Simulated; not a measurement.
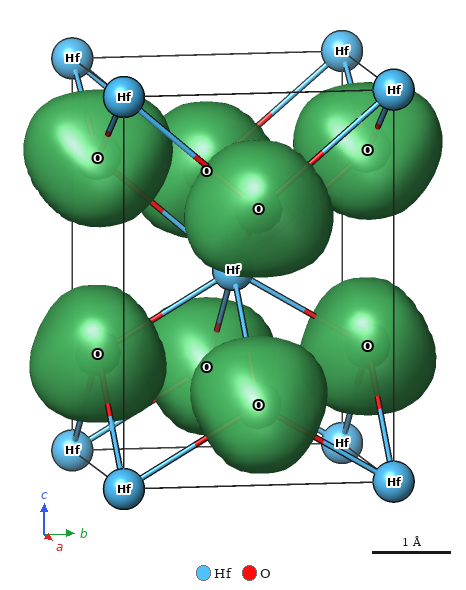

Figure 1: HfO$_{2}$. Isosurface of the ELF at 0.6 (green), seen slightly off an axis. Only the valence region is drawn (cores and ρ < 0.01 e/Å³ removed). Sticks mark near contacts.

Space group P4₂/nmc; a generated structure, not necessarily the stable one.

Method: DFT LDA, scalar-relativistic, plane waves, PAW.

Describe the localisation domains.

Answer. The ELF exceeds this value in four regions wrapped around O (the valence shell of each), counted in one cell of 6 atoms. Any copies at cell faces, edges or corners count once.

Values along the shortest contacts:
Hf–O (2.05 Å): the ELF peaks at about 0.85 in the valence shell of O, 0.6 Å from its nucleus, and drops to about 0.20 between the two atoms: no localised pair shows between them. Hf–O (2.33 Å): the ELF peaks at about 0.85 in the valence shell of O, 0.6 Å from its nucleus, and drops to about 0.10 between the two atoms (no shared electron pair shows on this line).

Time and hardware: the LDA cell relaxation behind this (6 atoms in its input) needed 17 s (wall time) on 8 threads of Arm Neoverse N1, with a peak memory of 0.58 GiB. The host was shared, and the program was a development build.
